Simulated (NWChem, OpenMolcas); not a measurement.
# How methods differ on C2H4BCl (SMILES C=CBCl)

The species is C2H4BCl (8 atoms), meant as a singlet with charge 0. As SMILES, `C=CBCl`. The coordinates come from a PBE0-D4/def2-TZVP relaxation. This is one conformer, not always the lowest.

Each level gives the HOMO–LUMO gap (eV). The values are calculated.

```tsv
level	kind	program	value (eV)	CPU time
HF/def2-SVPD	Hartree–Fock	NWChem	12.51	71 s
PBE/def2-SVPD	GGA	OpenMolcas	4.05	–
revPBE/def2-SVPD	GGA	OpenMolcas	4.11	–
M06-L/def2-SVPD	meta-GGA	OpenMolcas	4.60	–
TPSS/def2-SVPD	meta-GGA	OpenMolcas	4.38	–
M06-2X/def2-SVPD	hybrid meta-GGA	NWChem	8.54	100 s
PBE0/def2-SVPD	global hybrid	OpenMolcas	6.38	–
B2PLYP/def2-SVPD	double hybrid	OpenMolcas	8.69	–
```

The values span 4.05 to 12.51 eV. Orbital gaps aren't excitation energies, and those of double hybrids come from the SCF part alone; they tend to grow with the share of exact exchange. Times are those of the runs behind each value, whatever else they computed, on shared processors: orders of magnitude only.

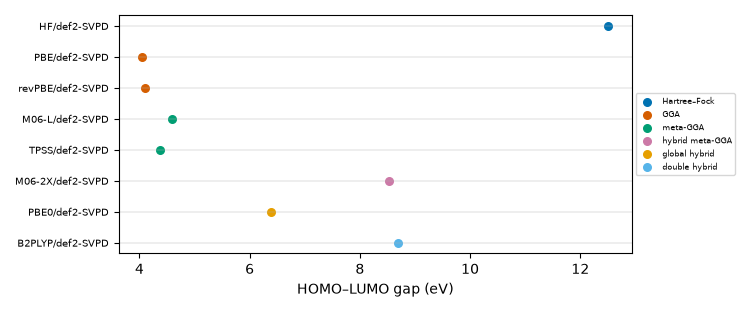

The values of the table, level by level.

Hardware used for the timed runs behind this: one thread of Intel Xeon Platinum 8259CL (Skylake/Cascade Lake). The hosts were shared with other jobs.
